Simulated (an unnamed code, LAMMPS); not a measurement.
# Structural relaxation of amorphous 88SiO2-12GeO2 (mol %) (96 atoms), part 2 of 4

Wanted: the relaxed structure of amorphous 88SiO2-12GeO2 (mol %) (96 atoms) and its electronic structure.

unnamed code; Kohn-Sham DFT, PBE, PAW (set soft_2), plane waves.

The cell: 28 Si, 4 Ge and 64 O. The quench rate of 50 K/ps far exceeds what a furnace or splat quench reaches. The starting topology of bonds comes from the classical model. Sampling is at Γ alone, for a cell whose shortest periodic width is 11 Å.

So far. Step 3 (Single point at the start): Neighbours are counted within 2.08 Å (O-Si), 2.17 Å (O-Ge).

## Step 4: Cell and atoms relaxed

Cell and atoms are freed together, to release stress as well as forces.

input.yaml

```yaml
crystal:
  lattice:
    - [11.3449, 0.0, 0.0]
    - [0.0, 11.3449, 0.0]
    - [0.0, 0.0, 11.3449]
  atoms:
    [... the 96 atom lines of step 3 ...]
kpoints:
  mp_grid: { grid: [1, 1, 1] }
hamiltonian:
  xc: pbe
scf:
  occupations: { method: fermi_dirac, width: 0.025 }
output:
  forces: true
relax:
  f_tol: 0.04
  max_steps: 250
  cell: {}
```

Command:

```sh
> dft run input.yaml --threads 4 --pin off --max-ram 8192MiB --backend cpu --events-out ev --progress --plain --runs-dir out
```

Numbers of over 12 decimals in the logs are rounded to 6 here.

Log:

```text
[...]
Crystal: 96 atoms, lattice volume = 1460.165 Å³
Basis set: ecut = 420 eV, 28425 PW (Γ), exchange–correlation on 160×160×160 points (8 copies of the dense FFT grid, shifted against one another)
Bands: 372, of which v1, the nominal top of the filled ones, is band 276 counted from 1 (275 counted from 0)
Symmetry: 1 space group operations
[...]
k-points: 1
[...]
SCF iter   1: F=—  HF=-71377.182196 eV  |F-HF|=—  |Δ(HF+E_count)|=         —  Δρ=3.69e-3  dr2=4.37e-1  ethr=1.77e-3  ⟨swp⟩=7.0  Hψ=1667  notcnv=0  defer=87
[...]
SCF iter  10: F=-71377.031492 eV  HF=-71377.031492 eV  |F-HF|=6.42e-9  |Δ(HF+E_count)|=   1.32e-9  Δρ=1.42e-6  dr2=2.70e-8  ethr=1.81e-11  ⟨swp⟩=4.0  Hψ=1123  notcnv=0
SCF 1 converged in 10 iterations: F = -71377.031492 eV  dr2 = 2.70e-8
[...]
relax step   1: F+E_penalty+E_count = -71377.03149244 eV  Δ(F+E_penalty+E_count) = +0.000e0 eV  max|allowed force component| = 3.349e0 eV/Å  Δτ_max = 0.0000 Å  P = +3.547 GPa  Ω = 1460.165 Å³  (10 SCF iters, dr2 threshold 1.00e-7 eV, accepted)
[... from here on, the SCF cycles and remarks between the steps are left out ...]
relax step   2: F+E_penalty+E_count = -71379.42154673 eV  Δ(F+E_penalty+E_count) = -2.390e0 eV  max|allowed force component| = 2.240e0 eV/Å  Δτ_max = 0.0954 Å  P = +1.787 GPa  Ω = 1473.971 Å³  energy of the carried Pulay correction = -4.587e-2 eV  (8 SCF iters, dr2 threshold 9.60e-6 eV, accepted)
relax step   3: F+E_penalty+E_count = -71382.04669502 eV  Δ(F+E_penalty+E_count) = -2.625e0 eV  max|allowed force component| = 5.745e-1 eV/Å  Δτ_max = 0.1964 Å  P = -0.470 GPa  Ω = 1464.282 Å³  energy of the carried Pulay correction = -1.372e-2 eV  (8 SCF iters, dr2 threshold 9.60e-6 eV, accepted)
relax step   4: F+E_penalty+E_count = -71382.65207438 eV  Δ(F+E_penalty+E_count) = -6.054e-1 eV  max|allowed force component| = 2.979e-1 eV/Å  Δτ_max = 0.2000 Å  P = +0.001 GPa  Ω = 1434.700 Å³  energy of the carried Pulay correction = +8.575e-2 eV  (8 SCF iters, dr2 threshold 9.60e-6 eV, accepted)
relax step   5: F+E_penalty+E_count = -71382.75051601 eV  Δ(F+E_penalty+E_count) = -9.844e-2 eV  max|allowed force component| = 7.486e-1 eV/Å  Δτ_max = 0.2000 Å  P = +0.008 GPa  Ω = 1427.470 Å³  energy of the carried Pulay correction = +1.104e-1 eV  (8 SCF iters, dr2 threshold 5.55e-6 eV, accepted)
relax step   6: F+E_penalty+E_count = -71382.85215280 eV  Δ(F+E_penalty+E_count) = -1.016e-1 eV  max|allowed force component| = 2.451e-1 eV/Å  Δτ_max = 0.0584 Å  P = -0.004 GPa  Ω = 1428.982 Å³  energy of the carried Pulay correction = +1.052e-1 eV  (7 SCF iters, dr2 threshold 9.60e-6 eV, accepted)
relax step   7: F+E_penalty+E_count = -71382.86902832 eV  Δ(F+E_penalty+E_count) = -1.688e-2 eV  max|allowed force component| = 1.420e-1 eV/Å  Δτ_max = 0.0295 Å  P = -0.011 GPa  Ω = 1429.840 Å³  energy of the carried Pulay correction = +1.023e-1 eV  (6 SCF iters, dr2 threshold 3.75e-6 eV, accepted)
relax step   8: F+E_penalty+E_count = -71382.88749350 eV  Δ(F+E_penalty+E_count) = -1.847e-2 eV  max|allowed force component| = 1.507e-1 eV/Å  Δτ_max = 0.0372 Å  P = -0.059 GPa  Ω = 1429.057 Å³  energy of the carried Pulay correction = +1.050e-1 eV  (7 SCF iters, dr2 threshold 1.26e-6 eV, accepted)
relax step   9: F+E_penalty+E_count = -71382.95814532 eV  Δ(F+E_penalty+E_count) = -7.065e-2 eV  max|allowed force component| = 4.539e-1 eV/Å  Δτ_max = 0.1710 Å  P = -0.292 GPa  Ω = 1424.079 Å³  energy of the carried Pulay correction = +1.220e-1 eV  (8 SCF iters, dr2 threshold 1.42e-6 eV, accepted)
relax step  10: F+E_penalty+E_count = -71383.01383010 eV  Δ(F+E_penalty+E_count) = -5.568e-2 eV  max|allowed force component| = 9.321e-1 eV/Å  Δτ_max = 0.1919 Å  P = -0.378 GPa  Ω = 1414.894 Å³  energy of the carried Pulay correction = +1.535e-1 eV  (8 SCF iters, dr2 threshold 9.60e-6 eV, accepted)
relax step  11: F+E_penalty+E_count = -71383.11482392 eV  Δ(F+E_penalty+E_count) = -1.010e-1 eV  max|allowed force component| = 5.625e-1 eV/Å  Δτ_max = 0.1114 Å  P = +0.688 GPa  Ω = 1413.309 Å³  energy of the carried Pulay correction = +1.590e-1 eV  (8 SCF iters, dr2 threshold 9.60e-6 eV, accepted)
relax step  12: F+E_penalty+E_count = -71383.14870826 eV  Δ(F+E_penalty+E_count) = -3.388e-2 eV  max|allowed force component| = 7.833e-1 eV/Å  Δτ_max = 0.1909 Å  P = -0.420 GPa  Ω = 1419.754 Å³  energy of the carried Pulay correction = +1.368e-1 eV  (7 SCF iters, dr2 threshold 9.60e-6 eV, accepted)
relax step  13: F+E_penalty+E_count = -71383.23999470 eV  Δ(F+E_penalty+E_count) = -9.129e-2 eV  max|allowed force component| = 2.040e-1 eV/Å  Δτ_max = 0.0722 Å  P = -0.069 GPa  Ω = 1416.508 Å³  energy of the carried Pulay correction = +1.479e-1 eV  (6 SCF iters, dr2 threshold 9.60e-6 eV, accepted)
relax step  14: F+E_penalty+E_count = -71383.26807849 eV  Δ(F+E_penalty+E_count) = -2.808e-2 eV  max|allowed force component| = 2.138e-1 eV/Å  Δτ_max = 0.2000 Å  P = +0.164 GPa  Ω = 1408.530 Å³  energy of the carried Pulay correction = +1.755e-1 eV  (8 SCF iters, dr2 threshold 2.60e-6 eV, accepted)
relax step  15: F+E_penalty+E_count = -71383.28681275 eV  Δ(F+E_penalty+E_count) = -1.873e-2 eV  max|allowed force component| = 2.382e-1 eV/Å  Δτ_max = 0.0718 Å  P = -0.034 GPa  Ω = 1413.743 Å³  energy of the carried Pulay correction = +1.575e-1 eV  (7 SCF iters, dr2 threshold 2.86e-6 eV, accepted)
relax step  16: F+E_penalty+E_count = -71383.33785800 eV  Δ(F+E_penalty+E_count) = -5.105e-2 eV  max|allowed force component| = 2.754e-1 eV/Å  Δτ_max = 0.2000 Å  P = -0.015 GPa  Ω = 1408.469 Å³  energy of the carried Pulay correction = +1.757e-1 eV  (8 SCF iters, dr2 threshold 3.55e-6 eV, accepted)
relax step  17: F+E_penalty+E_count = -71383.35365180 eV  Δ(F+E_penalty+E_count) = -1.579e-2 eV  max|allowed force component| = 1.284e-1 eV/Å  Δτ_max = 0.0374 Å  P = -0.031 GPa  Ω = 1407.630 Å³  energy of the carried Pulay correction = +1.786e-1 eV  (6 SCF iters, dr2 threshold 4.74e-6 eV, accepted)
relax step  18: F+E_penalty+E_count = -71383.36667315 eV  Δ(F+E_penalty+E_count) = -1.302e-2 eV  max|allowed force component| = 2.236e-1 eV/Å  Δτ_max = 0.2000 Å  P = -0.049 GPa  Ω = 1406.741 Å³  energy of the carried Pulay correction = +1.817e-1 eV  (8 SCF iters, dr2 threshold 1.03e-6 eV, accepted)
relax step  19: F+E_penalty+E_count = -71383.37984209 eV  Δ(F+E_penalty+E_count) = -1.317e-2 eV  max|allowed force component| = 6.920e-2 eV/Å  Δτ_max = 0.0438 Å  P = +0.069 GPa  Ω = 1405.588 Å³  energy of the carried Pulay correction = +1.857e-1 eV  (6 SCF iters, dr2 threshold 3.12e-6 eV, accepted)
relax step  20: F+E_penalty+E_count = -71383.38081127 eV  Δ(F+E_penalty+E_count) = -9.692e-4 eV  max|allowed force component| = 1.613e-1 eV/Å  Δτ_max = 0.0317 Å  P = +0.088 GPa  Ω = 1405.042 Å³  energy of the carried Pulay correction = +1.875e-1 eV  (7 SCF iters, dr2 threshold 2.99e-7 eV, rejected (line search))
relax step  21: F+E_penalty+E_count = -71383.37914705 eV  Δ(F+E_penalty+E_count) = +6.950e-4 eV  max|allowed force component| = 4.323e-2 eV/Å  Δτ_max = 0.0153 Å  P = -0.060 GPa  Ω = 1406.359 Å³  energy of the carried Pulay correction = +1.830e-1 eV  (11 SCF iters, accepted)
relax step  22: F+E_penalty+E_count = -71383.38220946 eV  Δ(F+E_penalty+E_count) = -3.062e-3 eV  max|allowed force component| = 3.665e-2 eV/Å  Δτ_max = 0.0337 Å  P = -0.003 GPa  Ω = 1405.840 Å³  energy of the carried Pulay correction = +1.848e-1 eV  (8 SCF iters, dr2 threshold 1.17e-7 eV, accepted)
relax step  23: F+E_penalty+E_count = -71383.33693685 eV  Δ(F+E_penalty+E_count) = +4.527e-2 eV  max|allowed force component| = 3.708e-2 eV/Å  Δτ_max = 0.0000 Å  P = -0.119 GPa  Ω = 1405.840 Å³  stress off target by 3.09e-1 GPa  SCF on the basis re-selected at this cell (its energy is not comparable with the rows above)  (8 SCF iters)
relax step  24: F+E_penalty+E_count = -71383.35742772 eV  Δ(F+E_penalty+E_count) = -2.049e-2 eV  max|allowed force component| = 5.613e-2 eV/Å  Δτ_max = 0.0254 Å  P = +0.079 GPa  Ω = 1400.897 Å³  energy of the carried Pulay correction = +1.642e-2 eV  (8 SCF iters, dr2 threshold 2.38e-7 eV, accepted)
relax step  25: F+E_penalty+E_count = -71383.35945666 eV  Δ(F+E_penalty+E_count) = -2.029e-3 eV  max|allowed force component| = 3.703e-2 eV/Å  Δτ_max = 0.0388 Å  P = -0.018 GPa  Ω = 1401.964 Å³  energy of the carried Pulay correction = +1.288e-2 eV  (8 SCF iters, dr2 threshold 1.97e-7 eV, accepted)
relax step  26: F+E_penalty+E_count = -71383.36078714 eV  Δ(F+E_penalty+E_count) = -1.330e-3 eV  max|allowed force component| = 2.025e-2 eV/Å  Δτ_max = 0.0183 Å  P = +0.000 GPa  Ω = 1401.823 Å³  energy of the carried Pulay correction = +1.334e-2 eV  (9 SCF iters, dr2 threshold 7.10e-9 eV, accepted)
relax step  27: F+E_penalty+E_count = -71383.34932491 eV  Δ(F+E_penalty+E_count) = +1.146e-2 eV  max|allowed force component| = 2.032e-2 eV/Å  Δτ_max = 0.0000 Å  P = -0.012 GPa  Ω = 1401.823 Å³  stress off target by 2.95e-2 GPa  SCF on the basis re-selected at this cell (its energy is not comparable with the rows above)  (6 SCF iters)
[...]
SCF converged after 6 iterations
Free energy (F): -71383.349325 eV
[...]
Internal energy: -71383.349325 eV  (E = F + TS)
E sigma→0 (E₀):  -71383.349325 eV
Fermi energy:    4.869260 eV
[...]
--- Forces (eV/Å), atoms counted from 1 ---
  atom   1  Si    -0.00131040     0.00167008    -0.00510692
  atom   2  Si     0.00345365    -0.00470973    -0.00767398
  atom   3  Si     0.00138142     0.00263766     0.00165563
  atom   4  Si     0.00922694     0.00407371     0.00011441
  atom   5  Si    -0.00670835    -0.00175926     0.00820500
  atom   6  Si     0.00620500     0.00923203     0.00471167
  atom   7  Si    -0.01668618     0.00142507    -0.01673663
  atom   8  Si     0.00172765     0.00367053    -0.00884989
  atom   9  Si     0.00093330     0.00139174     0.00178403
  atom  10  Si     0.00103348    -0.00546784    -0.00197392
  atom  11  Si     0.00271490    -0.00283779     0.00159409
  atom  12  Si    -0.00007297    -0.00367526     0.00849606
  atom  13  Si     0.00594735    -0.00520598     0.00670646
  atom  14  Si     0.00249098    -0.00022335     0.00722189
[...]
atom  95  O      0.00093994    -0.00066870     0.00146720
  atom  96  O     -0.00011237     0.00310074     0.00068533
  max |Σ_I F_I| component: 3.95e-5 eV/Å
--- Stress (GPa, compression-positive) ---
        0.006620       0.010584      -0.014492
        0.010585      -0.021337      -0.000709
       -0.014494      -0.000710      -0.021163
  P = ⅓ Tr σ = -0.0120 GPa (-0.120 kbar)
--- Relaxed structure (25 steps of the walk, 24 accepted, 2 SCFs on fresh bases) ---
  F+E_penalty+E_count = -71383.34932491 eV   max|allowed force component| = 2.032e-2 eV/Å   (the final SCF, on the basis selected at the relaxed cell)
  cell:  # Å, volume = 1401.8233 Å³
    - [11.597378, 0.151885, -0.294329]
    - [0.151885, 11.058311, -0.024599]
    - [-0.294329, -0.024599, 10.940091]
  atoms:
    - { symbol: Si, position: [0.654610, 0.217130, 0.080682] }
    - { symbol: Si, position: [0.131000, 0.056668, 0.755375] }
    - { symbol: Si, position: [0.719293, 0.239854, 0.542445] }
    - { symbol: Si, position: [0.240105, 0.931680, 0.216304] }
[...]
- { symbol: O, position: [0.673225, 0.144498, 0.641187] }
```

Run time: 4.1 min. Hardware: 4 threads of AMD EPYC 9B14 (Zen 4), shared host; peak memory 2 GiB.

Relaxation path (22 of 27):

| step | energy less that of the first step (eV) | largest force component (eV/Å) | pressure (GPa) | volume (Å³) |
| --- | --- | --- | --- | --- |
| 1 | 0.0000 | 3.3493 | 3.55 | 1460.17 |
| 2 | -2.3901 | 2.2401 | 1.79 | 1473.97 |
| 3 | -5.0152 | 0.5745 | -0.47 | 1464.28 |
| 5 | -5.7190 | 0.7486 | 0.01 | 1427.47 |
| 6 | -5.8207 | 0.2451 | 0.00 | 1428.98 |
| 7 | -5.8375 | 0.1420 | -0.01 | 1429.84 |
| 8 | -5.8560 | 0.1507 | -0.06 | 1429.06 |
| 10 | -5.9823 | 0.9321 | -0.38 | 1414.89 |
| 11 | -6.0833 | 0.5625 | 0.69 | 1413.31 |
| 12 | -6.1172 | 0.7833 | -0.42 | 1419.75 |
| 13 | -6.2085 | 0.2040 | -0.07 | 1416.51 |
| 15 | -6.2553 | 0.2382 | -0.03 | 1413.74 |
| 16 | -6.3064 | 0.2754 | -0.02 | 1408.47 |
| 17 | -6.3222 | 0.1284 | -0.03 | 1407.63 |
| 18 | -6.3352 | 0.2236 | -0.05 | 1406.74 |
| 20 | -6.3493 | 0.1613 | 0.09 | 1405.04 |
| 21 | -6.3477 | 0.0432 | -0.06 | 1406.36 |
| 22 | -6.3507 | 0.0366 | 0.00 | 1405.84 |
| 23* | -6.3054 | 0.0371 | -0.12 | 1405.84 |
| 25 | -6.3280 | 0.0370 | -0.02 | 1401.96 |
| 26 | -6.3293 | 0.0203 | 0.00 | 1401.82 |
| 27* | -6.3178 | 0.0203 | -0.01 | 1401.82 |

Relaxation steps marked * repeat the geometry before them on a plane-wave basis chosen anew for their cell, so energy and pressure can jump there. Other such steps can lie between the rows shown. Relaxation step 20 was tried and not accepted.

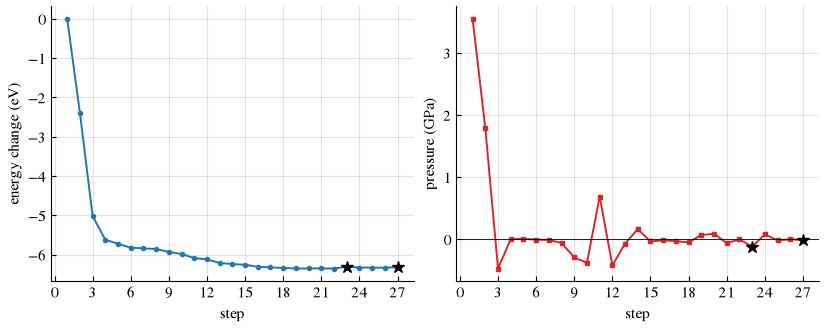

Energy and pressure along the relaxation. Stars mark steps on a basis chosen anew.

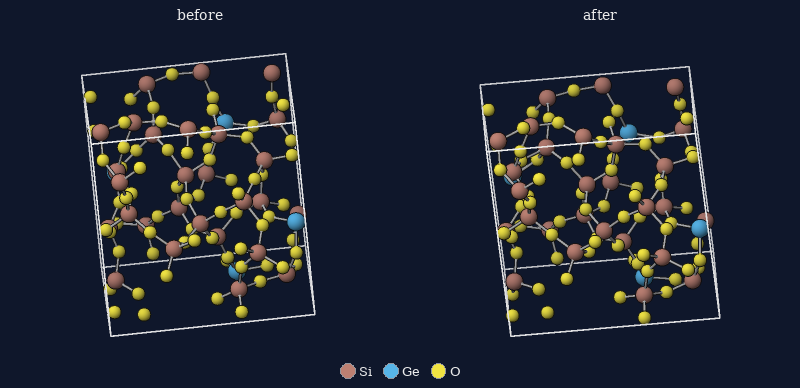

The structure before and after the relaxation, drawn at the same scale. Bonds to atoms that aren't drawn are left out.

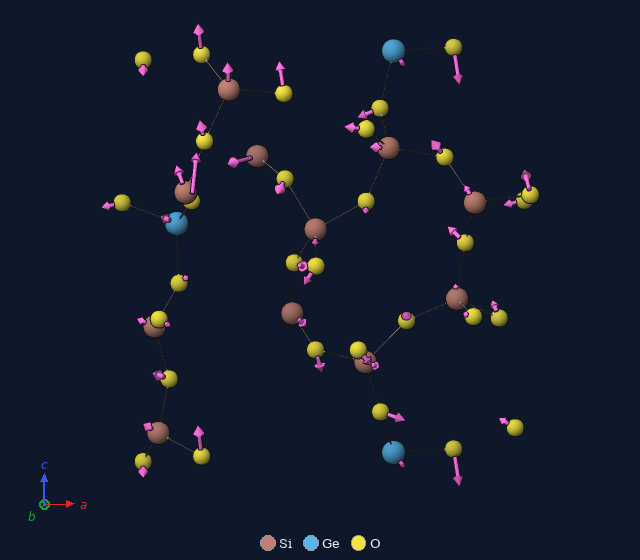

Displacements in the relaxation, exaggerated, measured against the changing cell; the longest in the cell stands for 0.76 Å. Drawn is a slice 4 Å thick, seen along the normal of the ac plane. Bonds to atoms that aren't drawn are left out.

| cell as run | before | after | change |
| --- | --- | --- | --- |
| a (Å) | 11.345 | 11.602 | +2.3 % |
| b (Å) | 11.345 | 11.059 | -2.5 % |
| c (Å) | 11.345 | 10.944 | -3.5 % |
| α (°) | 90.00 | 90.28 | +0.3 % |
| β (°) | 90.00 | 93.00 | +3.3 % |
| γ (°) | 90.00 | 88.46 | -1.7 % |
| volume (Å³/atom) | 15.21 | 14.60 | -4.0 % |

The atoms that moved most (Å, as changes of fractional coordinates times the final cell):

| atom | dx | dy | dz | length |
| --- | --- | --- | --- | --- |
| O39 | 0.099 | 0.340 | 0.677 | 0.764 |
| Si7 | -0.437 | -0.450 | -0.069 | 0.631 |
| O92 | 0.068 | -0.174 | -0.502 | 0.536 |
| O81 | -0.262 | -0.445 | 0.081 | 0.523 |
| O47 | 0.134 | 0.500 | -0.061 | 0.521 |
| O34 | 0.149 | 0.115 | -0.477 | 0.513 |
| O36 | 0.304 | 0.400 | 0.031 | 0.503 |
| O44 | -0.426 | -0.164 | 0.207 | 0.501 |

The relaxation changed the energy by -65.8 meV/atom, and atoms moved by 0.30 Å r.m.s., 0.76 Å at most.

## Step 5: Structure statistics after relaxation

Bonds before and after, by the cutoffs listed below:

| pair | bonds before | bonds after | mean before (Å) | mean after (Å) | spread before (Å) | spread after (Å) |
| --- | --- | --- | --- | --- | --- | --- |
| O-Si | 111 | 112 | 1.617 | 1.636 | 0.034 | 0.029 |
| O-Ge | 16 | 16 | 1.729 | 1.766 | 0.025 | 0.053 |

Density 2.49 g/cm³, 14.60 Å³ an atom.

Pair distribution functions g(r), in bins of 0.2 Å:

| r (Å) | total | O-O | O-Si | O-Ge | Si-Si | Si-Ge | Ge-Ge |
| --- | --- | --- | --- | --- | --- | --- | --- |
| 1.50 | 0.29 | 0.00 | 0.76 | 0.00 | 0.00 | 0.00 | 0.00 |
| 1.70 | 5.33 | 0.00 | 12.21 | 10.60 | 0.00 | 0.00 | 0.00 |
| 1.90 | 0.07 | 0.00 | 0.09 | 0.56 | 0.00 | 0.00 | 0.00 |
| 2.10 | 0.00 | 0.00 | 0.00 | 0.00 | 0.00 | 0.00 | 0.00 |
| 2.30 | 0.00 | 0.00 | 0.00 | 0.00 | 0.00 | 0.00 | 0.00 |
| 2.50 | 0.50 | 1.13 | 0.00 | 0.00 | 0.00 | 0.00 | 0.00 |
| 2.70 | 2.41 | 5.33 | 0.00 | 0.28 | 0.00 | 0.72 | 0.00 |
| 2.90 | 0.66 | 1.05 | 0.00 | 0.26 | 1.81 | 1.17 | 0.00 |
| 3.10 | 0.69 | 0.39 | 0.26 | 0.00 | 3.87 | 3.65 | 0.00 |
| 3.30 | 0.77 | 0.65 | 0.62 | 0.78 | 1.48 | 2.85 | 0.00 |
| 3.50 | 0.68 | 0.53 | 0.96 | 1.26 | 0.00 | 0.00 | 0.00 |
| 3.70 | 0.92 | 0.58 | 1.43 | 1.39 | 0.10 | 0.75 | 0.00 |
| 3.90 | 0.93 | 0.50 | 1.56 | 1.58 | 0.09 | 0.32 | 0.00 |
| 4.10 | 1.25 | 0.71 | 2.07 | 1.41 | 0.42 | 0.59 | 0.00 |
| 4.30 | 1.22 | 0.85 | 1.62 | 1.77 | 1.08 | 1.07 | 0.00 |
| 4.50 | 0.94 | 0.96 | 0.94 | 0.76 | 0.99 | 0.74 | 0.00 |
| 4.70 | 1.07 | 1.51 | 0.55 | 0.19 | 1.67 | 1.12 | 3.06 |
| 4.90 | 1.07 | 1.38 | 0.65 | 1.01 | 1.36 | 1.46 | 0.00 |
| 5.10 | 1.22 | 1.61 | 0.73 | 0.58 | 1.64 | 1.72 | 2.60 |
| 5.30 | 1.08 | 1.31 | 0.84 | 1.01 | 1.12 | 1.05 | 0.00 |

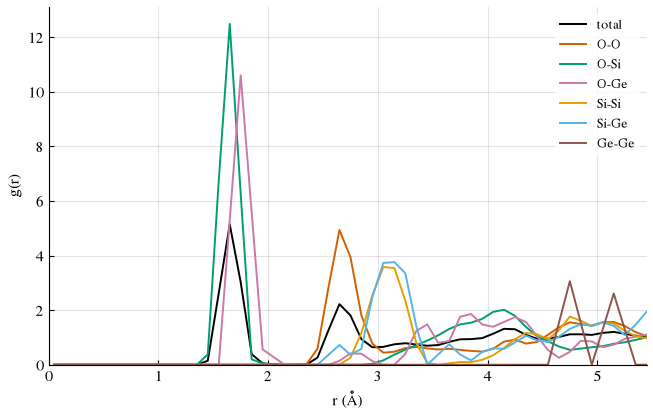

Pair distribution functions, lightly smoothed.

Bonds by pair of elements; cutoffs follow the first minimum of g(r), held within bounds set by covalent radii, and pairs that aren't listed don't count as bonded (cutoffs were set anew for this text, so counts can differ from the run's own analysis):

| pair A-B | cutoff (Å) | bonds | mean length (Å) | spread (Å) | shortest (Å) | B about A | A about B |
| --- | --- | --- | --- | --- | --- | --- | --- |
| O-Si | 2.12 | 112 | 1.64 | 0.029 | 1.55 | 1.75 | 4 |
| O-Ge | 2.27 | 16 | 1.77 | 0.053 | 1.72 | 0.25 | 4 |

How many atoms have how many bonded neighbours:

| element | mean | 1 | 2 | 3 | 4 |
| --- | --- | --- | --- | --- | --- |
| Ge | 4 | 0 | 0 | 0 | 4 |
| O | 2 | 1 | 62 | 1 | 0 |
| Si | 4 | 0 | 0 | 0 | 28 |

Bond angles (no mean is given where the spread exceeds 20°):

| angle | count | mean (°) | spread (°) |
| --- | --- | --- | --- |
| O-Si-O | 168 | 109 | 4.9 |
| Si-O-Si | 48 | 145 | 15 |
| O-Ge-O | 24 | 109 | 9.2 |
| Ge-O-Si | 17 | 128 | 16.1 |

Oxygen atoms by the number of network formers (Si, P, Ge, B, Al, As, Ga) bound to them:

| network formers bound to O | O atoms | per cent |
| --- | --- | --- |
| 0 | 0 | 0 |
| 1 | 1 | 1.6 |
| 2 | 62 | 96.9 |
| 3 | 1 | 1.6 |

Network units: each former by its oxygen neighbours and how many of them bridge to another former:

| former | O neighbours | bridging O | atoms |
| --- | --- | --- | --- |
| Si | 4 | 3 | 1 |
| Si | 4 | 4 | 27 |
| Ge | 4 | 4 | 4 |

Bond length by coordination (bonds to H left out):

| element | coordination | atoms | mean bond length (Å) |
| --- | --- | --- | --- |
| O | 1 | 1 | 1.55 |
| O | 2 | 62 | 1.65 |
| O | 3 | 1 | 1.84 |

Rings of the network by King's shortest-path rule, up to 12 atoms, one path for each pair of neighbours; H, halogens, alkali and alkaline-earth atoms are left out, and the last column divides by all other atoms, bonded or not:

| ring size (atoms) | rings | per network atom |
| --- | --- | --- |
| 4 | 1 | 0.01 |
| 6 | 1 | 0.01 |
| 8 | 5 | 0.052 |
| 10 | 15 | 0.156 |
| 12 | 11 | 0.115 |

First main peaks of g(r), for some of the pairs, lie near 2.7 Å (O-O), 1.6 Å (O-Si), 1.8 Å (O-Ge), 3.1 Å (Si-Si) and 3.2 Å (Si-Ge). With the cutoffs above, all Ge atoms have 4, 97 % of O atoms have 2 and all Si atoms have 4 bonded neighbours. The O-Si-O angle averages 109° with a spread of 5°. 97 % of the oxygens bridge two formers (Si and Ge) and 2 % are non-bridging; 2 % join three. The commonest Si unit has 4 oxygens, 4 of them shared with other formers (27 of 28 atoms). Rings of 10 atoms are the most common (45 % of those counted); sizes run from 4 to 12, where the search stops.

(Part 2 of 4 ends here.)

[Logs are printed without paths, hosts, clocks, repeated set-up lines and the standing remarks that a program may print on its own settings, such as how far it seeks lower states.]

[Hosts, paths, dates, database ids (printed as entryN), source tags and the programs' standing remarks are cut or masked in the printed files.]
